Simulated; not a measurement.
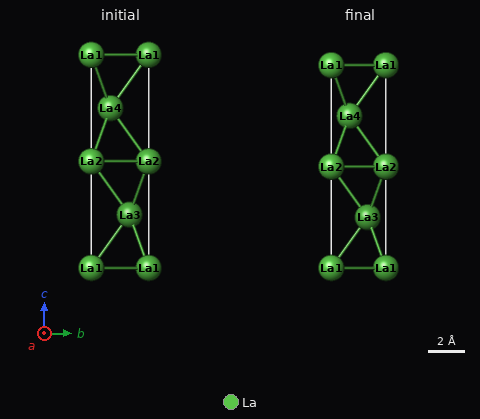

The structure of crystalline La (built on the dhcp type) before (left) and after (right) a relaxation, at one scale.

The picture is a ball-and-stick view of the cell of the calculation, seen along the a axis.

Level of theory: DFT LDA, scalar-relativistic, plane waves, PAW.

The input:
```yaml
crystal:
  lattice:
    - [3.77, 0.0, 0.0]
    - [-1.885, 3.2649157723, 0.0]
    - [0.0, 0.0, 12.13]
  atoms:
    - { symbol: La, position: [0.0, 0.0, 0.0] }
    - { symbol: La, position: [0.0, 0.0, 0.5] }
    - { symbol: La, position: [0.3333333333, 0.6666666667, 0.25] }
    - { symbol: La, position: [0.6666666667, 0.3333333333, 0.75] }
basis:
  ecutwfc: 600
  ecutrho_ratio: 5
kpoints:
  mp_grid: { grid: [14, 14, 4] }
hamiltonian:
  xc: lda
scf:
  occupations: { method: gaussian, width: 0.05 }
output:
  forces: true
  stress: true
  eigenvalues: true
relax:
  f_tol: 0.01
  max_steps: 60
  cell: { stress_tol: 0.15 }
```

**What changed between the two?**

The energy falls by 61.5 meV per atom in 3 accepted moves (4 points after the start). All forces vanish by symmetry, so only the cell relaxes. Pressure: −3.50 GPa at the start and −0.01 GPa at the end. At 1 point the geometry stayed and the basis and grid were re-selected for the new cell (energy shift of less than 0.05 meV per atom at most each time). The atoms keep their places relative to the cell (all moves are under 0.005 Å). Cell: a = b 3.770 → 3.589 Å (−4.8 %), c 12.130 → 11.541 Å (−4.9 %). Volume −13.8 %. Some distances before and after: La1–La1 3.770 → 3.589 Å, La1–La3 3.733 → 3.552 Å. The space group stays P6_3/mmc (No. 194).

Run time: the LDA cell relaxation behind this (4 atoms in its input) needed 44 s (wall time) on 4 threads (processor not recorded). The program was a development build.
